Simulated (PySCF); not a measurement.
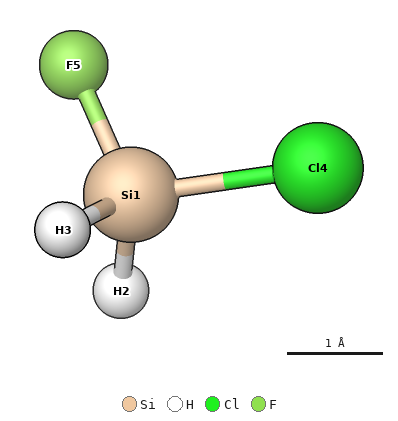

The input geometry (ball-and-stick view, seen at a tilt; atoms are numbered from 1 in the order of the input). Bond lengths as drawn: Cl–Si 2.04 Å, F–Si 1.59 Å and H–Si 1.48 Å.

Run report: SiH₂ClF, frequency calculation

System: SiH₂ClF.
Method: RKS PBE0-D4/def2-TZVP, density fitting (PySCF 2.14.0).

The geometry comes from this level: PBE0-D4/def2-TZVP.

The input
```python
import json, numpy as np
from pyscf import gto, scf, dft, mp, cc
EV, BOHR = 27.211386245988, 0.529177210903
mol = gto.M(atom="""
Si 0.291218 -2.312513 -0.952754
H -0.426607 -3.513167 -0.484544
H 1.168099 -2.563580 -2.112157
Cl -1.070101 -0.884883 -1.453468
F 1.187382 -1.769162 0.242211
""", basis="def2-tzvp", charge=0, spin=0, max_memory=8670, verbose=0)
def mean_field(mol, dm=None):
    mf = dft.RKS(mol, xc="pbe0").density_fit()
    mf.conv_tol = 1e-9; mf.grids.level = 4
    mf.kernel(dm0=dm)
    if not mf.converged: mf = mf.newton().run(mf.mo_coeff, mf.mo_occ)
    assert mf.converged
    return mf
def d4(mol):
    from pyscf.dispersion.dftd4 import DFTD4Dispersion
    real = gto.M(atom=[(mol.atom_pure_symbol(i), mol.atom_coord(i)) for i in range(5)], unit='B', charge=mol.charge, spin=None, basis='def2-svp', verbose=0)
    r = DFTD4Dispersion(real, xc="pbe0", atm=True).get_dispersion(grad=True); return r["energy"], r["gradient"]
def energy_and_gradient(mol, dm=None):
    mf = mean_field(mol, dm); e, g = d4(mol)
    return mf, (mf.e_tot + e) * EV, (mf.nuc_grad_method().kernel()[:5] + g) * EV / BOHR
out = {}
from pyscf.hessian import thermo
mf = mean_field(mol); n = mol.natm; h = mf.Hessian().kernel(); x0 = mol.atom_coords()
for i in range(n):
    for a in range(3):
        g = []
        for s in (1, -1):
            x = x0.copy(); x[i, a] += s * 0.005; g.append(d4(mol.set_geom_(x, unit='B', inplace=False))[1])
        h[i, :, a, :] += (g[0] - g[1]) / 0.01
for i in range(n): h[i, i] -= h[i].sum(0)  # translational sum rule: the analytic Hessian lacks the grid's response
w = thermo.harmonic_analysis(mol, h, imaginary_freq=False)['freq_wavenumber']; r = w[w > 0] * 1.239842e-4; T = [298.15, 498.15, 698.15, 898.15]
print("Vibrations: " + " ".join(f"{a:.2f}" for a in w) + f" cm⁻¹, zero-point energy {r.sum() / 2:.6f} eV")
A = [r.sum() / 2 + 8.617333e-5 * t * np.log(1 - np.exp(-r / 8.617333e-5 / t)).sum() for t in T]
out.update(energy=(mf.e_tot + d4(mol)[0]) * EV, converged=True, hessian=(h.transpose(0, 2, 1, 3).reshape(3 * n, -1) * EV / BOHR**2).round(5).tolist(), temperatures=T, free_energy=A)
out['s2'] = mf.spin_square()[0]; out['nelec'] = mol.nelec
print(f"Total energy {out['energy']:.6f} eV, <S^2> {out['s2']:.4f}")
json.dump(out, open("out.json", "w"), default=float)
```

Launch command:
```bash
OMP_NUM_THREADS=4 python run.py
```

Output
```
Vibrations: 247.74 566.20 640.17 728.01 883.87 923.65 966.37 2272.94 2285.80 cm⁻¹, zero-point energy 0.589840 eV
Total energy -23144.626968 eV, <S^2> 0.0000
```

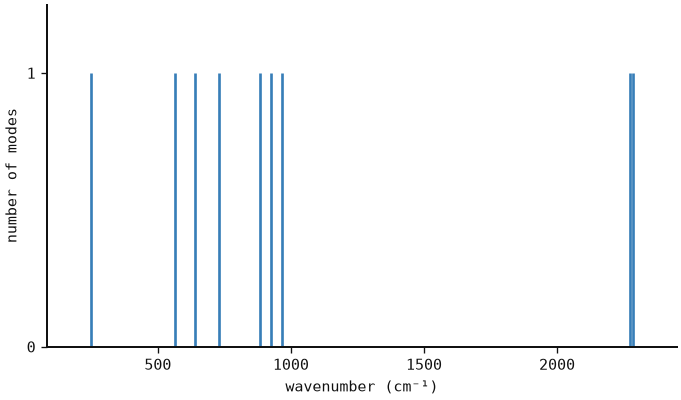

Harmonic vibrational wavenumbers from the force constants; neighbouring modes closer than 9 cm⁻¹ are counted in one stick. 9 modes from 248 to 2286 cm⁻¹, none imaginary.

Results in brief

- outcome: converged
- total energy: −23144.6270 eV
- hardware: 4 threads of Intel Xeon @ 2.50GHz, 180 GiB of memory available, shared host
- wall time: 1.7 min (CPU time 5.2 min)
- peak memory: 1.6 GiB
